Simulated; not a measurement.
# Run report: GeH5Cl, nudged elastic band

The run: nudged elastic band of GeH5Cl. Method and program: RKS PBE0-D4/def2-mTZVP.

One setting was made poor on purpose. It belongs to a series of runs on one base structure; here: band between the two ends. Figures and captions count atoms from 1; the log counts them from 0 in places.

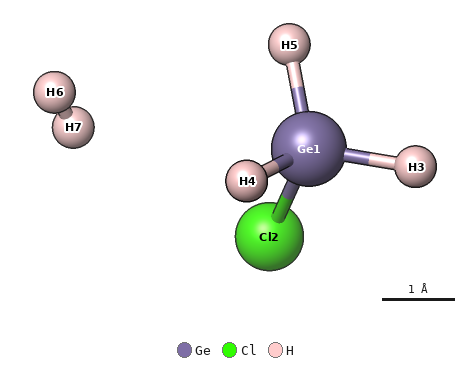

**Figure 1.** The starting structure (ball-and-stick view, seen at a tilt; atoms are numbered from 1 in the order of the input). Sticks mark near contacts.

The input:
```yaml
crystal:
  periodic: [false, false, false]
  atoms:
    - { symbol: Ge, position_ang: [0.453933, 0.0, -0.051729] }
    - { symbol: Cl, position_ang: [0.643139, 0.0, 2.105235] }
    - { symbol: H, position_ang: [1.876478, 0.0, -0.622169] }
    - { symbol: H, position_ang: [-0.313238, 1.269315, -0.435667] }
    - { symbol: H, position_ang: [-0.313238, -1.269315, -0.435667] }
    - { symbol: H, position_ang: [-3.045653, 0.0, 1.019778] }
    - { symbol: H, position_ang: [-2.552522, 0.0, 1.57822] }
basis:
  gaussian: { orbitals: def2-mTZVP }
hamiltonian:
  xc: pbe0
  dispersion: d4
neb:
  order_check: false
  images: 7
  f_tol: 0.03
  max_iterations: 60
  initial_path: linear
  final_atoms:
    - { symbol: Ge, position_ang: [-0.25637696, 0.0, -0.63384869] }
    - { symbol: Cl, position_ang: [-0.86927968, 0.0, 3.77487945] }
    - { symbol: H, position_ang: [1.1670651, 0.0, -0.06175206] }
    - { symbol: H, position_ang: [-0.49373925, 1.260087, -1.47464912] }
    - { symbol: H, position_ang: [-0.49373925, -1.260087, -1.47464912] }
    - { symbol: H, position_ang: [-1.259659, 0.0, 0.53938908] }
    - { symbol: H, position_ang: [-1.04537196, 0.0, 2.48863146] }
```

Run on 1 thread of Arm Neoverse V1, 24 GiB of memory available, shared host.

Launched with:
```bash
dft run input.yaml --threads 1 --pin off --max-ram 2048MiB --backend cpu --events-out ev --progress --plain --runs-dir out
```

Output:
```
Engine: dft, aarch64-unknown-linux-gnu
Functional definition: PBE0
  parameter a = 0.25
  parameter kappa = 0.804
  parameter beta = 0.06672455060314922
  exchange = (1 - a)*pbe_x(kappa = kappa, mu = beta*pi^2/3) + a*exact_x
  correlation = pbe_c(beta = beta)
748 factors; integrals over basis functions are off by at most 5.5e-4 eV
mean field evaluation 1: about -69110.6722 eV, gradient 1.9e1 eV
mean field evaluation 2: about -69110.6690 eV, gradient 2.1e1 eV
mean field evaluation 4: about -69111.1487 eV, gradient 3.5e-1 eV
mean field evaluation 8: about -69111.1492 eV, gradient 4.8e-3 eV
mean field -69111.14921830 eV, -2539.7878885531 hartree, gradient 3.8e-5 eV, S^2 0.000000; 0 other end points of the search recorded, 0 dependent functions left out
the calculation of the forces begins
reference -69111.14924891 eV, -2539.7878896779 hartree; 27, 27 occupied and 46, 46 virtual orbitals, 748 factors
746 factors; integrals over basis functions are off by at most 7.6e-4 eV
mean field evaluation 16: about -69110.3603 eV, gradient 1.5e0 eV
mean field -69110.57502184 eV, -2539.7667872223 hartree, gradient 7.2e-5 eV, S^2 0.000000; 0 other end points of the search recorded, 0 dependent functions left out
[... from here on the field's lines of each further geometry are left out, up to the last ...]
NEB iter   1: max|band force component| = 3.548e0 eV/Å  barrier→ = 4.5969 eV  barrier← = 4.0016 eV  Δτ_max = 0.2000 Å  (224 SCF iters)
NEB iter   2: max|band force component| = 2.179e0 eV/Å  barrier→ = 3.3199 eV  barrier← = 2.7246 eV  Δτ_max = 0.2000 Å  (192 SCF iters)
NEB iter   3: max|band force component| = 4.082e0 eV/Å  barrier→ = 2.6240 eV  barrier← = 2.0287 eV  Δτ_max = 0.1006 Å  (183 SCF iters)
NEB iter   4: max|band force component| = 8.804e-1 eV/Å  barrier→ = 2.3678 eV  barrier← = 1.7725 eV  Δτ_max = 0.2000 Å  (166 SCF iters)
NEB iter   5: max|band force component| = 6.096e-1 eV/Å  barrier→ = 2.2891 eV  barrier← = 1.6938 eV  Δτ_max = 0.1834 Å  (167 SCF iters)
NEB iter   6: max|band force component| = 5.230e-1 eV/Å  barrier→ = 2.4562 eV  barrier← = 1.8609 eV  Δτ_max = 0.1754 Å  (175 SCF iters)
NEB iter   7: max|band force component| = 4.145e-1 eV/Å  barrier→ = 2.3968 eV  barrier← = 1.8015 eV  CI = image 4  Δτ_max = 0.0529 Å  (165 SCF iters)
NEB iter   8: max|band force component| = 1.683e-1 eV/Å  barrier→ = 2.4061 eV  barrier← = 1.8108 eV  CI = image 4  Δτ_max = 0.0196 Å  (161 SCF iters)
NEB iter   9: max|band force component| = 8.924e-2 eV/Å  barrier→ = 2.4032 eV  barrier← = 1.8079 eV  CI = image 4  Δτ_max = 0.0082 Å  (159 SCF iters)
NEB iter  10: max|band force component| = 6.923e-2 eV/Å  barrier→ = 2.4029 eV  barrier← = 1.8076 eV  CI = image 4  Δτ_max = 0.0031 Å  (139 SCF iters)
NEB iter  11: max|band force component| = 4.877e-2 eV/Å  barrier→ = 2.4028 eV  barrier← = 1.8075 eV  CI = image 4  Δτ_max = 0.0015 Å  (128 SCF iters)
the calculation of the forces begins
reference -69110.56248042 eV, -2539.7663263336 hartree; 27, 27 occupied and 46, 46 virtual orbitals, 748 factors
748 factors; integrals over basis functions are off by at most 6.1e-4 eV
mean field evaluation 704: about -69107.9761 eV, gradient 2.2e1 eV
mean field -69108.73967836 eV, -2539.6993395934 hartree, gradient 1.5e-5 eV, S^2 0.000000; 1 other end points of the search recorded, 0 dependent functions left out
the calculation of the forces begins
reference -69108.73970576 eV, -2539.6993406006 hartree; 27, 27 occupied and 46, 46 virtual orbitals, 748 factors
NEB iter  12: max|band force component| = 1.006e-2 eV/Å  barrier→ = 2.4028 eV  barrier← = 1.8075 eV  CI = image 4  Δτ_max = 0.0000 Å  (290 SCF iters)
```

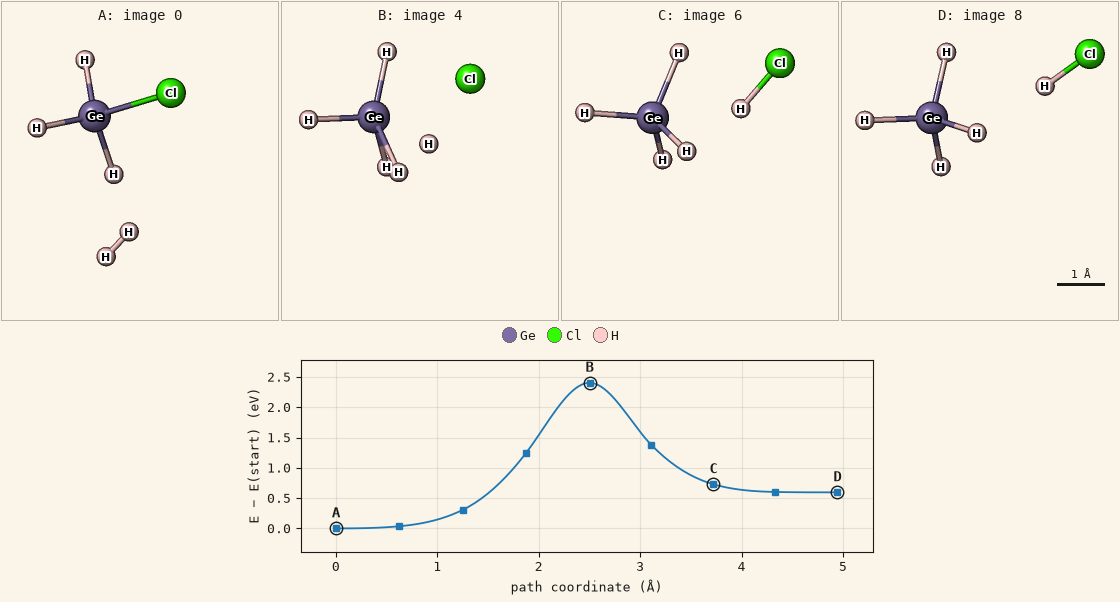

**Figure 2.** Images of the last band (counted from 0; ball-and-stick, seen at a tilt) above the energy along the path; the line is a cubic interpolation that uses the forces. The highest image is number 4, 2.403 eV above the start and 1.808 eV above the end (the climbing image); the end lies 0.595 eV above the start. The path is 4.94 Å long. The band converged in 12 iterations.

```
Total energy: -69108.83081103 eV, -2539.7026886574 hartree
Atom 0 at    -0.359755     0.000000    -0.184214 Å, force     0.003493    -0.000000     0.002600 eV/Å
Atom 1 at     0.534870     0.000000     2.383354 Å, force    -0.003548    -0.000000    -0.003080 eV/Å
Atom 2 at     1.159452    -0.000000    -0.373103 Å, force    -0.000270    -0.000000    -0.000687 eV/Å
Atom 3 at    -0.974536     1.293045    -0.733961 Å, force    -0.000637     0.001912    -0.000722 eV/Å
Atom 4 at    -0.974536    -1.293045    -0.733961 Å, force    -0.000637    -0.001912    -0.000722 eV/Å
Atom 5 at    -1.651607    -0.000000     1.073994 Å, force    -0.001217    -0.000000    -0.000051 eV/Å
Atom 6 at    -0.984989    -0.000000     1.725892 Å, force     0.002816     0.000000     0.002663 eV/Å
Dipole moment:    -0.360942     0.000000    -0.717009 e Å
this run last wrote the band of iteration 12 to [file]
```

The last band as extended XYZ (Å, eV, eV/Å):
```
7
Properties=species:S:1:pos:R:3:forces:R:3 image=0 energy=-69111.23361
Ge    0.4539    0.0000   -0.0517    0.0032   0.0000   0.0088
Cl    0.6431    0.0000    2.1052   -0.0029   0.0000  -0.0082
H     1.8765    0.0000   -0.6222   -0.0003   0.0000   0.0004
H    -0.3132    1.2693   -0.4357    0.0003  -0.0015  -0.0017
H    -0.3132   -1.2693   -0.4357    0.0003   0.0015  -0.0017
H    -3.0457    0.0000    1.0198   -0.0033   0.0000  -0.0005
H    -2.5525    0.0000    1.5782    0.0027   0.0000   0.0030
7
Properties=species:S:1:pos:R:3:forces:R:3 image=1 energy=-69111.19805
Ge    0.2719    0.0000   -0.0762    0.0394   0.0000  -0.0082
Cl    0.5977    0.0000    2.0667    0.0386   0.0000  -0.0141
H     1.6686    0.0000   -0.7015    0.0264   0.0000  -0.0526
H    -0.5188    1.2645   -0.4294    0.0336   0.0044   0.0200
H    -0.5188   -1.2645   -0.4294    0.0336  -0.0044   0.0200
H    -2.6072    0.0000    1.0719   -0.0892   0.0000   0.0187
H    -2.1445    0.0000    1.6559   -0.0824   0.0000   0.0162
7
Properties=species:S:1:pos:R:3:forces:R:3 image=2 energy=-69110.92790
Ge    0.0821    0.0000   -0.0810    0.2466   0.0000  -0.0160
Cl    0.5562    0.0000    2.0580    0.1177   0.0000  -0.1922
H     1.4982    0.0000   -0.6299    0.1713   0.0000  -0.3270
H    -0.7161    1.2489   -0.4938    0.1395  -0.0063   0.1942
H    -0.7161   -1.2489   -0.4938    0.1395   0.0063   0.1942
H    -2.2175    0.0000    1.1137   -0.3950   0.0000   0.0815
H    -1.7378    0.0000    1.6847   -0.4196   0.0000   0.0652
7
Properties=species:S:1:pos:R:3:forces:R:3 image=3 energy=-69109.98716
Ge   -0.1286    0.0000   -0.0874    0.7627   0.0000   0.3382
Cl    0.5582    0.0000    2.1501    0.3346   0.0000  -0.9753
H     1.3244    0.0000   -0.4805    0.5003   0.0000  -0.6016
H    -0.8762    1.2533   -0.6184    0.2060  -0.1449   0.4847
H    -0.8762   -1.2533   -0.6184    0.2060   0.1449   0.4847
H    -1.8898    0.0000    1.1285   -0.7945   0.0000   0.3496
H    -1.3629    0.0000    1.6841   -1.2152   0.0000  -0.0803
7
Properties=species:S:1:pos:R:3:forces:R:3 image=4 energy=-69108.83078
Ge   -0.3598    0.0000   -0.1842    0.0035   0.0000   0.0026
Cl    0.5349    0.0000    2.3834   -0.0035   0.0000  -0.0031
H     1.1595    0.0000   -0.3731   -0.0003   0.0000  -0.0007
H    -0.9745    1.2930   -0.7340   -0.0006   0.0019  -0.0007
H    -0.9745   -1.2930   -0.7340   -0.0006  -0.0019  -0.0007
H    -1.6516    0.0000    1.0740   -0.0012   0.0000  -0.0001
H    -0.9850    0.0000    1.7259    0.0028   0.0000   0.0027
7
Properties=species:S:1:pos:R:3:forces:R:3 image=5 energy=-69109.85883
Ge   -0.5449    0.0000   -0.3006   -0.5047   0.0000  -0.3232
Cl    0.5308    0.0000    2.6067   -0.1378   0.0000   0.7057
H     1.0000    0.0000   -0.2816   -0.4055   0.0000   0.3615
H    -1.0281    1.3141   -0.8968   -0.0868   0.0625  -0.5054
H    -1.0281   -1.3141   -0.8968   -0.0868  -0.0625  -0.5054
H    -1.5191    0.0000    0.9663    0.3503   0.0000  -0.3907
H    -0.6618    0.0000    1.9609    0.8714   0.0000   0.6575
7
Properties=species:S:1:pos:R:3:forces:R:3 image=6 energy=-69110.50547
Ge   -0.6792    0.0000   -0.4120   -0.0903   0.0000  -0.0917
Cl    0.6723    0.0000    2.9085    0.0494   0.0000   0.2702
H     0.8437    0.0000   -0.2326   -0.1090   0.0000   0.0807
H    -1.1253    1.2865   -1.1072   -0.0427  -0.0226  -0.1893
H    -1.1253   -1.2865   -1.1072   -0.0427   0.0226  -0.1893
H    -1.4335    0.0000    0.9426    0.0561   0.0000  -0.0504
H    -0.4039    0.0000    2.1657    0.1792   0.0000   0.1700
7
Properties=species:S:1:pos:R:3:forces:R:3 image=7 energy=-69110.63203
Ge   -0.7773    0.0000   -0.5206   -0.0050   0.0000  -0.0079
Cl    0.8173    0.0000    3.2714    0.0034   0.0000   0.0280
H     0.7505    0.0000   -0.3906   -0.0042   0.0000  -0.0071
H    -1.2514    1.2615   -1.2505   -0.0044  -0.0016  -0.0120
H    -1.2514   -1.2615   -1.2505   -0.0044   0.0016  -0.0120
H    -1.3921    0.0000    0.8962    0.0013   0.0000  -0.0061
H    -0.1466    0.0000    2.4026    0.0134   0.0000   0.0172
7
Properties=species:S:1:pos:R:3:forces:R:3 image=8 energy=-69110.63830
Ge   -0.8088    0.0000   -0.5986    0.0036   0.0000   0.0115
Cl    0.7938    0.0000    3.5540   -0.0154   0.0000  -0.0200
H     0.7135    0.0000   -0.7888   -0.0107   0.0000  -0.0015
H    -1.4242    1.2601   -1.2187    0.0022  -0.0043  -0.0012
H    -1.4242   -1.2601   -1.2187    0.0022   0.0043  -0.0012
H    -1.1170    0.0000    0.9141    0.0034   0.0000  -0.0077
H     0.0159    0.0000    2.5147    0.0146   0.0000   0.0201
```

Key numbers:

- outcome: converged
- highest image above the start: 2.403 eV
- highest image above the end: 1.808 eV
- wall time: 3.3 min
- peak memory: 0.15 GiB

A deliberately poor setting: straight start. Whether the highest image is a saddle point, and of what order, was not checked.
